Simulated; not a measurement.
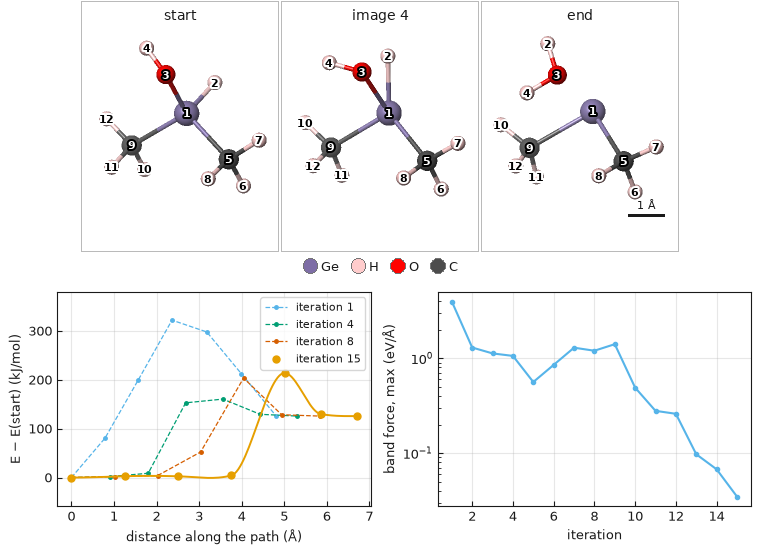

A nudged-elastic-band calculation for C$_{2}$H$_{8}$GeO. Images are numbered from 0 (start) to 6 (end). The plot follows the band through its iterations. Style: ball-and-stick. Shown at a tilt.

Theory: RKS PBE/def2-SVP. Settings: 5 movable images; climbing image; force threshold 0.05 eV/Å; iteration limit 60; starting path through a guess of the saddle point.

Q: Did the band converge, and can the barrier be trusted?

A: The result is final at these settings. The band converged in 15 iterations. The largest component of the band force went from 4 to 0.035 eV/Å. The climbing image converged on the top of the path. Its vibrational analysis gives one imaginary mode (1136i cm⁻¹), as a transition state must have. The first iteration put the highest image at 322.0 kJ/mol. The highest point, image 4, lies 213.8 kJ/mol above the start and 88.1 kJ/mol above the end; the end is at +125.7 kJ/mol relative to the start.

The run took 61 s on 4 threads of Intel(R) Xeon(R) Platinum 8488C (Sapphire Rapids), on a shared host, peak memory 0.19 GiB.
